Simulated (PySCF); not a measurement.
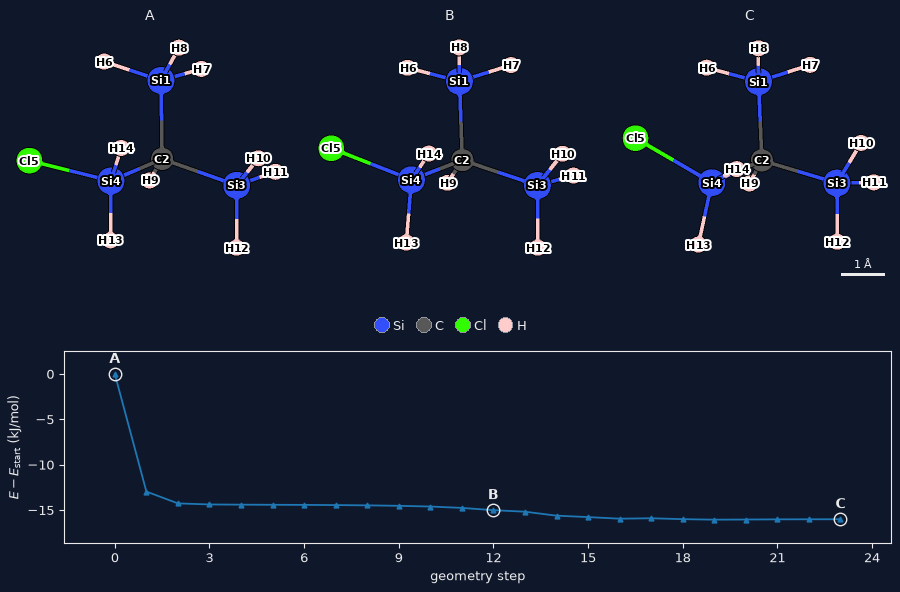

Frames of a relaxation of CH$_{9}$ClSi$_{3}$, marked on the history of the run. Style: ball-and-stick. Shown at a tilt.

The start comes from GFN2-xTB. Its atoms were then displaced at random by about 0.01 Å.

Theory: PBE0-D3(BJ)/def2-SVP geometry optimisation, gas phase (PySCF). 

### Describe the path.

The atom that moves furthest after the best rigid fit is Cl5 (0.66 Å). By element the largest moves are Cl 0.66 Å, H 0.62 Å, Si 0.07 Å, C 0.05 Å. Near-neighbour distances that change, for instance: Si4–H13 1.412 → 1.490 Å, Si1–H8 1.452 → 1.494 Å, Si3–H11 1.459 → 1.493 Å, C2–H9 1.075 → 1.106 Å. Bond angles that change, for instance: H13–Si4–H14 113.0° → 110.1°, Cl5–Si4–H13 105.3° → 107.7°. Among other motions, groups turn about C2–Si4 by about 25°. Over 23 geometry steps the energy falls by 16.0 kJ/mol. The run took 5.1 min on 1 thread of Arm Neoverse N1, with other jobs on the host. From step 0 to 12: H8 moves most (0.48 Å), energy −15.0 kJ/mol. From step 12 to 23: H14 moves most (0.40 Å), energy −1.00 kJ/mol.

| step | E − E(0), kJ/mol |
| --- | --- |
| 0 | 0.00 |
| 1 | -12.95 |
| 2 | -14.25 |
| 3 | -14.37 |
| 4 | -14.39 |
| 5 | -14.40 |
| 6 | -14.42 |
| 7 | -14.44 |
| 8 | -14.47 |
| 9 | -14.52 |
| 10 | -14.60 |
| 11 | -14.75 |
| 12 | -15.00 |
| 13 | -15.17 |
| 14 | -15.60 |
| 15 | -15.76 |
| 16 | -15.94 |
| 17 | -15.89 |
| 18 | -15.99 |
| 19 | -16.04 |
| 20 | -16.03 |
| 21 | -16.01 |
| 22 | -16.00 |
| 23 | -16.00 |
